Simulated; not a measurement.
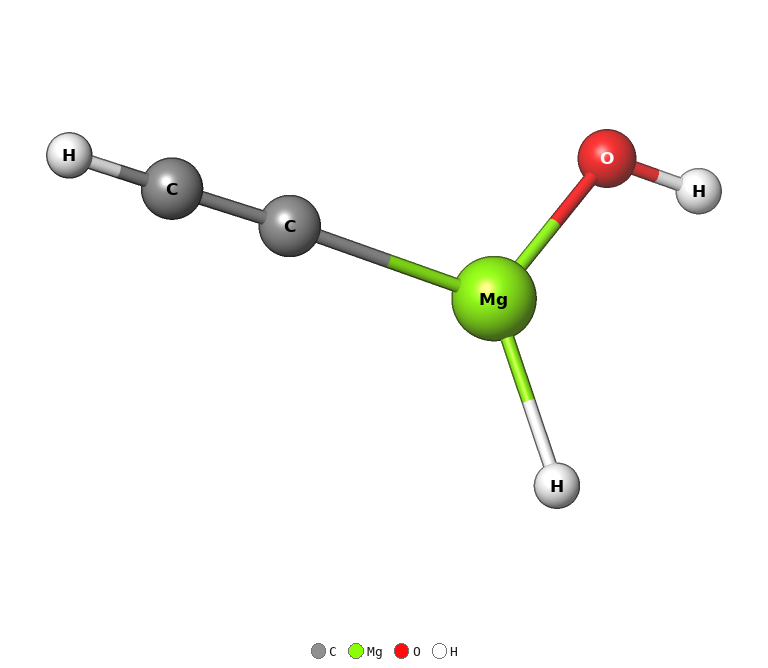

State: charge −1, singlet. Computed geometry: PBE0-D4/def2-TZVPD optimisation. No frequency run is at hand to confirm it as a minimum. Level of theory: RKS PBE-D4/def2-TZVPPD.

> Estimate the dispersion correction.

−11.3 kJ/mol.

Run time: the PBE-D4/def2-TZVPPD run behind this (7 atoms in its input) took 2.8 s of wall time on 2 threads of Arm Neoverse V2. The host was shared with other jobs. The program was a development build.
